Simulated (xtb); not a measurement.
# Frequency calculation, with input and output: C$_{3}$H$_{7}$NSi$_{2}$ (part 1 of 2)

- system: C$_{3}$H$_{7}$NSi$_{2}$
- method: GFN1-xTB (xtb 6.7.1)

The geometry was optimised with GFN1-xTB.

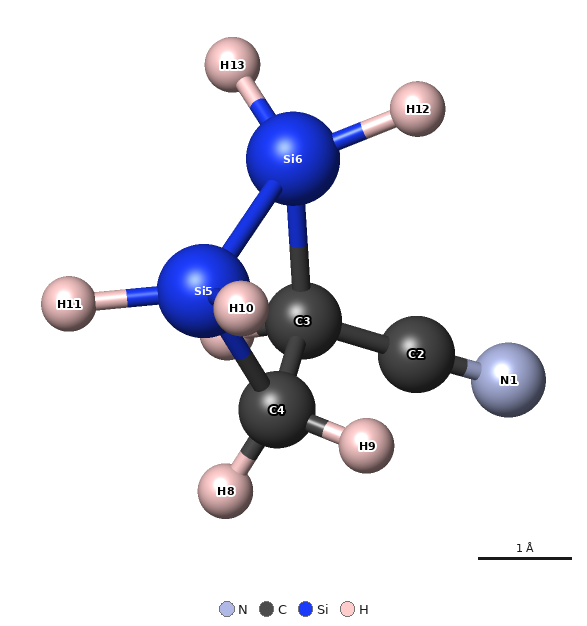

The input geometry (ball-and-stick view, seen at an oblique angle; atoms are numbered from 1 in the order of the input). Bond lengths as drawn: C–C 1.44 to 1.59 Å, C–H 1.09 to 1.10 Å, C–N 1.15 Å, C–Si 1.94 to 1.98 Å, H–Si 1.46 Å and Si–Si 2.32 Å.

Input (coord)
```
$coord
     -5.872116062401     -1.061950492995     -1.568793936881  n
     -4.009167356961     -0.705604837674     -0.508222943957  c
     -1.630758056507     -0.226332497946      0.740394695628  c
      0.493728744581     -2.164227741489     -0.160796795944  c
      3.416473655233      0.059205119485     -0.096413826878  si
      0.152765459915      2.989735701770      0.088703744290  si
     -1.933964613203     -0.519901451407      2.778709985433  h
      0.424791535555     -3.869252034694      1.008074401182  h
      0.000774787711     -2.800536322173     -2.075505099938  h
      5.170252882454     -0.346141134248     -2.189682352388  h
      4.961532631989     -0.392023684554      2.152568131300  h
     -0.835221152562      4.158228953672     -2.212793702892  h
     -0.339130250325      4.878762627730      2.043757701044  h
$end
```

File xcontrol
```
$chrg 0
$spin 0
$hess
   step=0.002
$end
```

Run on 1 thread of Intel Xeon @ 2.70GHz, 189 GiB of memory available, shared host.

Run as:
```bash
xtb --hess --gfn 1 -I xcontrol -P 1 -- coord > coord.out
```

What the program printed
```
* xtb version 6.7.1
   ID    Z sym.   atoms
    1    7 n      1
    2    6 c      2-4
    3   14 si     5, 6
    4    1 h      7-13

           -------------------------------------------------
          |                Calculation Setup                |
           -------------------------------------------------

          program call               : xtb --hess --gfn 1 -I xcontrol -P 1 -- coord
          coordinate file            : coord
          omp threads                :                     1

           -------------------------------------------------
          |                 G F N 1 - x T B                 |
           -------------------------------------------------

      * Hamiltonian:
        H0-scaling (s, p, d)           1.850000    2.250000    2.000000
        zeta-weighting                 0.000000
      * Dispersion:
        s8                             2.400000
        a1                             0.630000
        a2                             5.000000
        s9                             0.000000
      * Repulsion:
        kExp                           1.500000
        rExp                           1.000000
      * Coulomb:
        alpha                          2.000000
        third order                    atomic
        anisotropic                    false
      * Halogen bond correction:
        rad-scale                      1.300000
        damping                        0.440000

          ...................................................
          :                      SETUP                      :
          :.................................................:
          :  # basis functions                  50          :
          :  # atomic orbitals                  48          :
          :  # shells                           28          :
          :  # electrons                        32          :
          :  # halogen bonds                     0          :
          :  max. iterations                   250          :
          :  Hamiltonian                  GFN1-xTB          :
          :  restarted?                      false          :
          :  GBSA solvation                  false          :
          :  PC potential                    false          :
          :  electronic temp.          300.0000000     K    :
          :  accuracy                    1.0000000          :
          :  -> integral cutoff          0.2500000E+02      :
          :  -> integral neglect         0.1000000E-07      :
          :  -> SCF convergence          0.1000000E-05 Eh   :
          :  -> wf. convergence          0.2000000E-04 e    :
          :  Broyden damping             0.4000000          :
          :  net charge                          0          :
          :  unpaired electrons                  0          :
          ...................................................

 iter      E             dE          RMSdq      gap      omega  full diag
   1    -17.1405244 -0.171405E+02  0.757E+00    3.84       0.0  T
   2    -17.1600659 -0.195415E-01  0.455E+00    4.04       1.0  T
   3    -17.1537635  0.630246E-02  0.970E-01    4.01       1.0  T
   4    -17.1629093 -0.914581E-02  0.218E-01    4.05       1.0  T
   5    -17.1632528 -0.343509E-03  0.247E-02    4.07       1.1  T
   6    -17.1632606 -0.775379E-05  0.754E-03    4.06       3.7  T
   7    -17.1632611 -0.534309E-06  0.168E-03    4.06      16.5  T
   8    -17.1632611 -0.129279E-07  0.296E-04    4.06      93.7  T
   9    -17.1632611 -0.503729E-09  0.710E-05    4.06     390.6  T
  10    -17.1632611 -0.614264E-11  0.228E-05    4.06    1216.5  T

   *** convergence criteria satisfied after 10 iterations ***

         #    Occupation            Energy/Eh            Energy/eV
      -------------------------------------------------------------
         1        2.0000           -0.7325943             -19.9349
       ...           ...                  ...                  ...
        10        2.0000           -0.4870857             -13.2543
        11        2.0000           -0.4853581             -13.2073
        12        2.0000           -0.4837094             -13.1624
        13        2.0000           -0.4669456             -12.7062
        14        2.0000           -0.4551229             -12.3845
        15        2.0000           -0.4336183             -11.7994
        16        2.0000           -0.4228729             -11.5070 (HOMO)
        17                         -0.2735901              -7.4448 (LUMO)
        18                         -0.2548492              -6.9348
        19                         -0.2537806              -6.9057
        20                         -0.2120307              -5.7696
        21                         -0.2007344              -5.4623
       ...                                ...                  ...
        48                          2.0359216              55.4002
      -------------------------------------------------------------
                  HL-Gap            0.1492828 Eh            4.0622 eV
             Fermi-level           -0.3482315 Eh           -9.4759 eV

 SCC (total)                   0 d,  0 h,  0 min,  0.015 sec
 SCC setup                      ...        0 min,  0.000 sec (  0.642%)
 Dispersion                     ...        0 min,  0.000 sec (  0.291%)
 classical contributions        ...        0 min,  0.000 sec (  0.122%)
 integral evaluation            ...        0 min,  0.004 sec ( 24.960%)
 iterations                     ...        0 min,  0.004 sec ( 24.525%)
 molecular gradient             ...        0 min,  0.007 sec ( 48.148%)
 printout                       ...        0 min,  0.000 sec (  1.237%)

         :::::::::::::::::::::::::::::::::::::::::::::::::::::
         ::                     SUMMARY                     ::
         :::::::::::::::::::::::::::::::::::::::::::::::::::::
         :: total energy             -16.935272849952 Eh    ::
         :: gradient norm              0.000042863628 Eh/a0 ::
         :: HOMO-LUMO gap              4.062191303231 eV    ::
         ::.................................................::
         :: SCC energy               -17.163261116130 Eh    ::
         :: -> electrostatic           0.023009916508 Eh    ::
         :: repulsion energy           0.233834517397 Eh    ::
         :: dispersion energy         -0.005846251219 Eh    ::
         :: halogen bond corr.         0.000000000000 Eh    ::
         :: add. restraining           0.000000000000 Eh    ::
         :: total charge              -0.000000000000 e     ::
         :::::::::::::::::::::::::::::::::::::::::::::::::::::

           -------------------------------------------------
          |                Numerical Hessian                |
           -------------------------------------------------
step length          :   0.00200
SCC accuracy         :   0.30000
Hessian scale factor :   1.00000
frozen atoms in %    :   0.00000    0
RMS gradient         :   0.00004
estimated CPU  time      0.02 min

writing file <hessian>.

 projected vibrational frequencies (cm⁻¹)
eigval :       -0.00    -0.00    -0.00     0.00     0.00     0.00
eigval :       51.32   113.88   182.52   240.79   317.73   380.46
eigval :      412.39   450.49   474.83   515.52   526.64   557.35
eigval :      609.58   645.28   664.99   693.79   860.82   877.21
eigval :      898.20   970.43  1014.43  1095.15  1153.97  1211.52
eigval :     1417.99  2138.53  2143.38  2150.40  2154.84  2361.19
eigval :     2914.53  2950.08  2994.10
           -------------------------------------------------
          |                Property Printout                |
           -------------------------------------------------

    * Orbital Energies and Occupations

         #    Occupation            Energy/Eh            Energy/eV
      -------------------------------------------------------------
         1        2.0000           -0.7325944             -19.9349
       ...           ...                  ...                  ...
         4        2.0000           -0.6332821             -17.2325
         5        2.0000           -0.5975206             -16.2594
         6        2.0000           -0.5706673             -15.5286
         7        2.0000           -0.5403624             -14.7040
         8        2.0000           -0.5121324             -13.9358
         9        2.0000           -0.5053860             -13.7523
        10        2.0000           -0.4870857             -13.2543
        11        2.0000           -0.4853581             -13.2073
        12        2.0000           -0.4837094             -13.1624
        13        2.0000           -0.4669457             -12.7062
        14        2.0000           -0.4551230             -12.3845
        15        2.0000           -0.4336184             -11.7994
        16        2.0000           -0.4228730             -11.5070 (HOMO)
        17                         -0.2735902              -7.4448 (LUMO)
        18                         -0.2548492              -6.9348
        19                         -0.2537806              -6.9057
        20                         -0.2120307              -5.7696
        21                         -0.2007345              -5.4623
        22                         -0.1719043              -4.6778
        23                         -0.1551248              -4.2212
        24                         -0.1448932              -3.9427
        25                         -0.1284043              -3.4941
        26                         -0.1059060              -2.8818
        27                         -0.0887665              -2.4155
       ...                                ...                  ...
        48                          2.0359216              55.4002
      -------------------------------------------------------------
                  HL-Gap            0.1492828 Eh            4.0622 eV
             Fermi-level           -0.3482316 Eh           -9.4759 eV

  Mulliken/CM5 charges         n(s)   n(p)   n(d)
     1n    -0.33531 -0.46098   1.671  3.664  0.000
     2c     0.20871  0.32463   1.070  2.721  0.000
     3c    -0.11017 -0.12836   1.060  3.050  0.000
     4c    -0.14742 -0.21113   1.043  3.104  0.000
     5si    0.20795 -0.00718   1.337  1.934  0.520
     6si    0.22650  0.01586   1.351  1.915  0.507
     7h     0.06423  0.12535   0.936  0.000  0.000
     8h     0.05285  0.10813   0.947  0.000  0.000
     9h     0.06026  0.11839   0.940  0.000  0.000
    10h    -0.05703  0.02870   1.057  0.000  0.000
    11h    -0.06102  0.02452   1.061  0.000  0.000
    12h    -0.05278  0.03331   1.053  0.000  0.000
    13h    -0.05677  0.02878   1.057  0.000  0.000

Wiberg/Mayer (AO) data.
largest (>0.10) Wiberg bond orders for each atom
```
